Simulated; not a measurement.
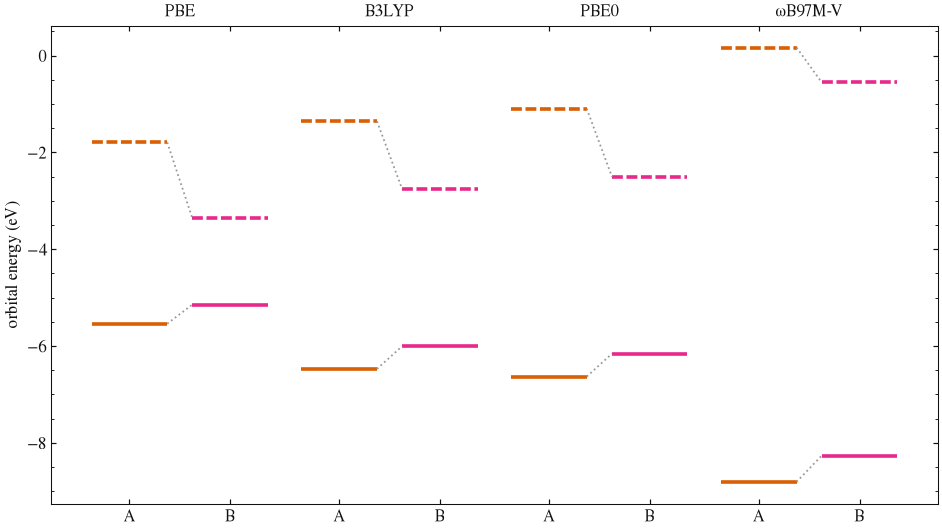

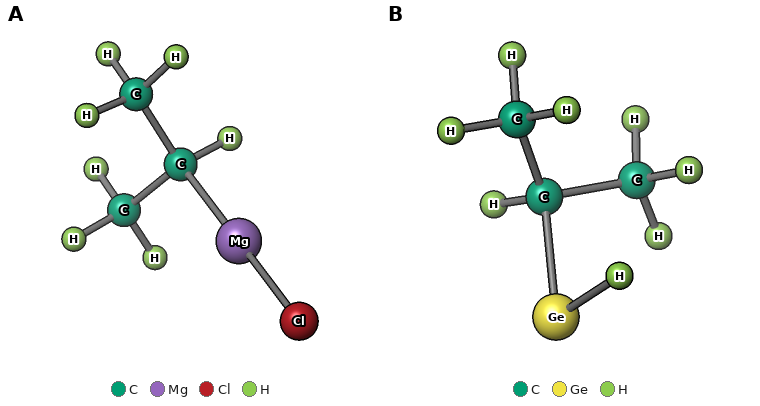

One change: A, C₃H₇ClMg (SMILES C[CH](C)[Mg][Cl]), becomes B, C₃H₈Ge (SMILES C[CH](C)[GeH]). MgCl (bound through Mg) on C is replaced by GeH. HOMO (solid) and LUMO (dashed) computed in def2-TZVPP at PBE0-D4/def2-TZVP geometries, both minima by their frequencies, gas phase. Empty levels above zero depend strongly on the basis.

Q: What does the change do to HOMO and LUMO?

A: PBE: the HOMO rises by 0.40 eV, the LUMO falls by 1.57 eV, and the separation goes from 3.75 to 1.78 eV. B3LYP: the HOMO rises by 0.47 eV, the LUMO falls by 1.40 eV, and the separation goes from 5.11 to 3.24 eV. PBE0: the HOMO rises by 0.47 eV, the LUMO falls by 1.41 eV, and the separation goes from 5.53 to 3.65 eV. ωB97M-V: the HOMO rises by 0.54 eV, the LUMO falls by 0.72 eV, and the separation goes from 8.97 to 7.71 eV.

Q: Do the functionals agree on the effect?

A: They agree on the direction for both levels; the HOMO shift lies between 0.40 and 0.54 eV and the LUMO shift between −1.57 and −0.72 eV, while the separations themselves differ by up to 5.9 eV between functionals.

Caveats: one conformer of each flexible molecule.
